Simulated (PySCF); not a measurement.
**One shape, several levels: singlet MgH+**

Wanted: a comparison of 5 runs (B2PLYP/ccECP-cc-pVTZ, CCSDT(Q)/ccECP-cc-pVTZ, NEVPT2(2,2)/ccECP-cc-pVTZ, CISD/ccECP-cc-pVTZ, CCSD(T)/ccECP-cc-pVTZ) of singlet MgH+. The job is set up through a Python script.

Program for the calculation: PySCF 2.14.0.

6 further runs of the same task are left out: 6 set aside as unsound or not needed.

## Step 1: The molecule

MgH+ has 2 atoms, charge +1, and is taken as a singlet. As SMILES of the parent species, `[MgH]`. Geometry: relaxed at PBE0-D4/def2-TZVP. That shape belongs to the parent species and isn't relaxed for this state.

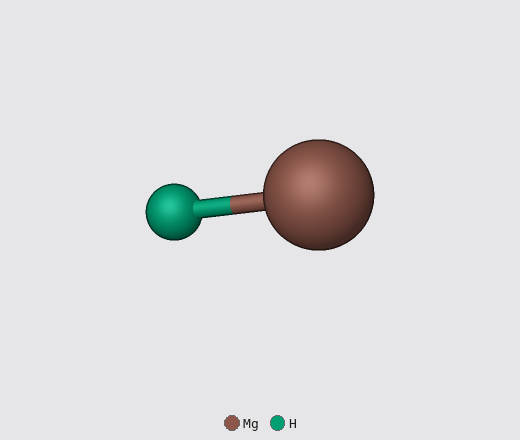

The structure, seen from a chosen angle (magnesium brown, hydrogen teal).

## Step 2: The energy at B2PLYP/ccECP-cc-pVTZ (core potential) (run 1)

Input file start.xyz:

```xyz
2

Mg    -0.742670     0.243830    -0.385720
H      0.742670    -0.243830     0.385720
```

Input file calc.py:

```python
from pyscf import gto, dft, mp

mol = gto.M(
    atom='start.xyz',
    basis='ccecp-cc-pvtz',
    ecp={'Mg': 'ccecp', 'H': 'ccecp'},
    charge=1,
    max_memory=1860,
    verbose=4,
    spin=0,
)

mf = dft.RKS(mol)
mf.xc = '0.53*HF + 0.47*B88, 0.73*LYP'
mf.conv_tol = 1e-10
mf.grids.level = 5
mf.kernel()
if not mf.converged:
    mf = mf.newton().run(mf.mo_coeff, mf.mo_occ)

pt = mp.MP2(mf).run()
e_final = mf.e_tot + 0.27 * pt.e_corr
print('PT2 part  %.8f' % (0.27 * pt.e_corr))
print('E = %.10f Eh' % e_final)
```

Run with:

```
$ OMP_NUM_THREADS=1 python calc.py
```

What it wrote:

```text
PySCF version 2.14.0

[... 66 lines left out ...]
converged SCF energy = -1.10414723688439
[... 1 line left out ...]
******** <class 'pyscf.mp.mp2.RMP2'> ********
nocc = 1, nmo = 43
E(RMP2) = -1.14279563067217  E_corr = -0.038648393787781
E(SCS-RMP2) = -1.15052530942972  E_corr = -0.0463780725453372
E_corr(same-spin) = 4.85722573273506e-17
E_corr(oppo-spin) = -0.038648393787781
PT2 part  -0.01043507
E = -1.1145823032 Eh
```

It took 1.8 s on 1 thread of Arm Neoverse V1, shared host; peak memory 0.22 GiB.

## Step 3: The energy at CCSDT(Q)/ccECP-cc-pVTZ (core potential) (run 2)

Input file calc.py:

```python
from pyscf import gto, cc

mol = gto.M(
    atom='''
Mg    -1.403443     0.460772    -0.728905
H      1.403443    -0.460772     0.728905
''',
    ecp='ccecp',
    verbose=4,
    charge=1,
    unit='bohr',
    basis='ccecp-cc-pvtz',
    max_memory=1860,
)

hf = mol.RHF()
hf.conv_tol = 1e-10
hf.kernel()
if not hf.converged:
    hf = hf.newton().run(hf.mo_coeff, hf.mo_occ)

mycc = cc.CCSDT(hf)
mycc.kernel()
e_bracket, e_q = mycc.ccsdt_q()
e_tot = mycc.e_tot + e_q
print('Final energy', e_tot)
```

Run with:

```
$ OMP_NUM_THREADS=1 python calc.py
```

What it wrote:

```text
PySCF version 2.14.0

[... 50 lines left out ...]
converged SCF energy = -1.07667096670208
[... 17 lines left out ...]
Init t2, MP2 energy = -1.106440050466  E_corr(MP2) -0.029769083764
[... 11 lines left out ...]
RCCSDT converged
[... 5 lines left out ...]
Final energy -1.11714655945599
```

Run time: 3 s. Hardware: 1 thread of Arm Neoverse V1, shared host; peak memory 0.28 GiB.

## Step 4: A single-point energy at NEVPT2(2,2)/ccECP-cc-pVTZ (core potential) (run 3)

Input file input.py:

```python
import numpy
from pyscf import gto, scf, mp, mcscf, mrpt

molecule = gto.M(
    atom='Mg -0.742670 0.243830 -0.385720; H 0.742670 -0.243830 0.385720',
    ecp='ccecp',
    max_memory=1860,
    basis='ccecp-cc-pvtz',
    verbose=3,
    spin=0,
    charge=1,
)

hf = scf.RHF(molecule)
hf.conv_tol = 1e-10
hf.kernel()
if not hf.converged:
    hf = hf.newton().run(hf.mo_coeff, hf.mo_occ)

pt = mp.MP2(scf.addons.convert_to_uhf(hf)).run()
noons, natorbs = mcscf.addons.make_natural_orbitals(pt)
print('natural occupations', numpy.round(noons[:40], 4))
cas = mcscf.CASSCF(hf, 2, 2)
cas.fix_spin_(ss=0.0)
cas.natorb = True
cas.kernel(natorbs)
e_pt2 = mrpt.NEVPT(cas).kernel()
energy = cas.e_tot + e_pt2
print('Final energy', energy)
```

Run with:

```
$ OMP_NUM_THREADS=1 python input.py
```

What it wrote:

```text
converged SCF energy = -1.07667096796991
E(UMP2) = -1.10644005228746  E_corr = -0.0297690843175468
E(SCS-UMP2) = -1.11239386915097  E_corr = -0.0357229011810562
natural occupations [1.9619e+00 2.1700e-02 4.9000e-03 4.9000e-03 3.0000e-03 9.0000e-04
 6.0000e-04 6.0000e-04 2.0000e-04 2.0000e-04 2.0000e-04 1.0000e-04
 1.0000e-04 1.0000e-04 1.0000e-04 1.0000e-04 1.0000e-04 0.0000e+00
 0.0000e+00 0.0000e+00 0.0000e+00 0.0000e+00 0.0000e+00 0.0000e+00
 0.0000e+00 0.0000e+00 0.0000e+00 0.0000e+00 0.0000e+00 0.0000e+00
 0.0000e+00 0.0000e+00 0.0000e+00 0.0000e+00 0.0000e+00 0.0000e+00
 0.0000e+00 0.0000e+00 0.0000e+00 0.0000e+00]
CASSCF energy = -1.10174263875522
CASCI E = -1.10174263875522  E(CI) = -1.70883372438213  S^2 = 0.0000000
Sr    (-1)',   E = -0.00000000008980
Si    (+1)',   E = -0.00000000000000
Sijrs (0)  ,   E = 0.00000000000000
Sijr  (+1) ,   E = -0.00000000000000
Srsi  (-1) ,   E = -0.00000000000000
Srs   (-2) ,   E = -0.00944794877694
Sij   (+2) ,   E = 0.00000000000000
Sir   (0)' ,   E = -0.00000000000000
Nevpt2 Energy = -0.009447948866736
Final energy -1.1111905876219543
```

Run time: 1.5 s. Hardware: 1 thread of Arm Neoverse V1, shared host; peak memory 0.12 GiB.

Run 4 isn't shown in full; the table further down has it.

## Step 5: A single-point energy at CCSD(T)/ccECP-cc-pVTZ (core potential) (run 5)

Input file calc.py:

```python
from pyscf import gto, cc

mol = gto.M(
    atom='''
Mg    -1.403443     0.460772    -0.728905
H      1.403443    -0.460772     0.728905
''',
    unit='bohr',
    spin=0,
    max_memory=1860,
    verbose=3,
    charge=1,
    basis='ccecp-cc-pvtz',
    ecp='ccecp',
)

mf = mol.RHF()
mf.conv_tol = 1e-10
mf.kernel()
if not mf.converged:
    mf = mf.newton().run(mf.mo_coeff, mf.mo_occ)

mycc = cc.CCSD(mf)
mycc.kernel()
e_t = mycc.ccsd_t()
etot = mycc.e_tot + e_t
print('Final energy', etot)
```

Run with:

```
$ OMP_NUM_THREADS=1 python calc.py
```

What it wrote:

```text
converged SCF energy = -1.07667096670208
E(CCSD) = -1.117146557086103  E_corr = -0.04047559038402574
CCSD(T) correction = -3.06723546772244e-19
Final energy -1.1171465570861034
```

It took 1.2 s on 1 thread of Arm Neoverse V1, shared host; peak memory 0.13 GiB.

## Step 6: Overview of the runs

```tsv
run	level	integration grid	frozen core orbitals	energy (Eh)	HOMO energy (eV)	LUMO energy (eV)	HOMO–LUMO gap (eV)	wall time
1	B2PLYP/ccECP-cc-pVTZ (core potential)	5	0	-1.114582	-14.97	-8.03	6.94	1.8 s
2	CCSDT(Q)/ccECP-cc-pVTZ (core potential)	–	0	-1.117147	-16.59	-6.69	9.89	3 s
3	NEVPT2(2,2)/ccECP-cc-pVTZ (core potential)	–	–	-1.111191	-16.59	-6.69	9.89	1.5 s
4	CISD/ccECP-cc-pVTZ (core potential)	–	0	-1.117147	-16.59	-6.69	9.89	0.95 s
5	CCSD(T)/ccECP-cc-pVTZ (core potential)	–	0	-1.117147	-16.59	-6.69	9.89	1.2 s
```

## Step 7: What came out

| quantity | value |
| --- | --- |
| run 5: total energy | -1.11715 Eh |
| run 5: HOMO energy (Hartree–Fock orbitals) | -16.59 eV |
| run 5: LUMO energy (Hartree–Fock orbitals) | -6.69 eV |
| run 5: HOMO–LUMO gap (Hartree–Fock orbitals) | 9.89 eV |
| run 5: correlation energy | -40.5 mEh |
| run 5: (T) correction | 0.00 mEh |
| run 5: T1 diagnostic | 0.026 |

All runs together took 8.4 s, the longest 3 s.
